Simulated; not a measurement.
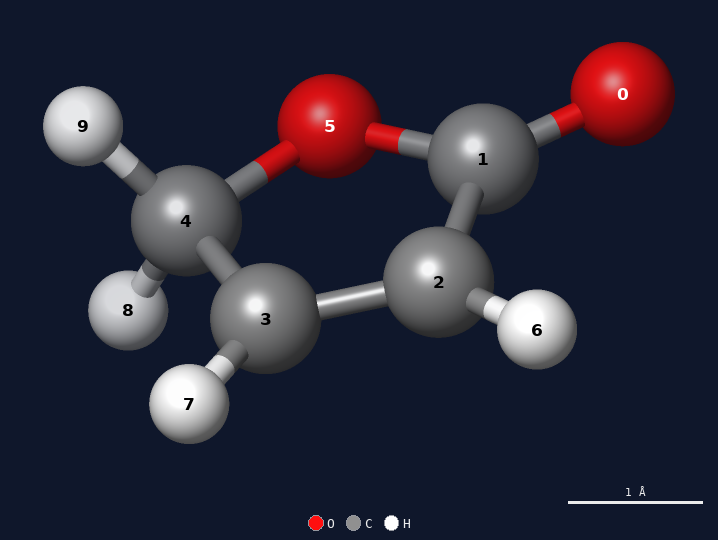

The structure as it stands in the input. Atoms are numbered from 0, in the order of the input.

The calculation was set up as follows.

```yaml
crystal:
  periodic: [false, false, false]
  atoms:
    - {symbol: O, position_ang: [-2.240884, -1.168626, 0.430557]}
    - {symbol: C, position_ang: [-1.209888, -0.601392, 0.231574]}
    - {symbol: C, position_ang: [0.145062, -1.143932, 0.010194]}
    - {symbol: C, position_ang: [0.981054, -0.129336, -0.168462]}
    - {symbol: C, position_ang: [0.218045, 1.145230, -0.074104]}
    - {symbol: O, position_ang: [-1.119573, 0.760721, 0.173110]}
    - {symbol: H, position_ang: [0.350299, -2.203329, 0.007154]}
    - {symbol: H, position_ang: [2.045956, -0.171293, -0.354411]}
    - {symbol: H, position_ang: [0.568415, 1.783234, 0.744862]}
    - {symbol: H, position_ang: [0.261515, 1.728723, -1.000473]}
basis:
  gaussian: {orbitals: "6-31G*"}
hamiltonian: {xc: {name: r2SCAN}, dispersion: d3bj}
md: {timestep: 1 fs, n_steps: 30, ensemble: nvt_nose_hoover, temperature: 1000, initial_velocities: maxwell_boltzmann, seed: 291}
```

It was started with:

```sh
dft run in.yaml --threads 4 --pin off --events-out ev --progress --plain --max-ram 10444MiB
```

Output (its end):

```
mean field -8301.63348134 eV, -305.0794033900 hartree, gradient 2.5e-5 eV, S^2 0.000000; 0 other end points of the search recorded, 0 dependent functions left out
the calculation of the forces begins
reference -8301.63348689 eV, -305.0794035940 hartree; 22, 22 occupied and 76, 76 virtual orbitals, 1098 factors
1098 factors; their error is unknown
mean field -8301.63348134 eV, -305.0794033900 hartree, gradient 2.4e-5 eV, S^2 0.000000; 1 other end points of the search recorded, 0 dependent functions left out
the calculation of the forces begins
reference -8301.63348689 eV, -305.0794035940 hartree; 22, 22 occupied and 76, 76 virtual orbitals, 1098 factors
md step    30: t =    30.00 fs  T =   518.8 K  F+E_penalty+E_count = -8301.68945406 eV  E_kin = 0.536451 eV  conserved = -8301.17406896 eV  (54 SCF iters, 3 dispersion substeps)
Total energy: -8301.68945961 eV, -305.0814605534 hartree
Atom 0 at    -2.272116    -1.170823     0.516349 Å, force     2.978831     1.039508    -1.587250 eV/Å
Atom 1 at    -1.207848    -0.614599     0.148567 Å, force    -3.259738    -0.618481     2.224963 eV/Å
Atom 2 at     0.150850    -1.153846    -0.068976 Å, force     1.052799    -0.029032    -0.467901 eV/Å
Atom 3 at     1.042888    -0.131434    -0.057974 Å, force    -4.375860     0.149675     0.004274 eV/Å
Atom 4 at     0.236856     1.142347    -0.084627 Å, force    -1.041840     0.270230    -0.871983 eV/Å
Atom 5 at    -1.145615     0.784793     0.161130 Å, force     0.820065    -1.604967    -0.543730 eV/Å
Atom 6 at     0.422635    -2.204544    -0.293656 Å, force    -0.558550     0.618902     0.520888 eV/Å
Atom 7 at     2.036794    -0.141577    -0.261511 Å, force     3.110395    -0.204261    -0.393663 eV/Å
Atom 8 at     0.371614     1.914455     0.662119 Å, force     0.900572     0.379011     0.085089 eV/Å
Atom 9 at     0.249961     1.556632    -1.140075 Å, force     0.373325    -0.000584     1.029311 eV/Å
Dipole moment:     1.021637     0.252466    -0.292518 e Å
```

The calculation finished and met its thresholds.

Run time: the calculation behind this (10 atoms in its input) took 52 s of wall time on 4 threads of Arm Neoverse V1. The host was shared with other jobs. The program was a development build.
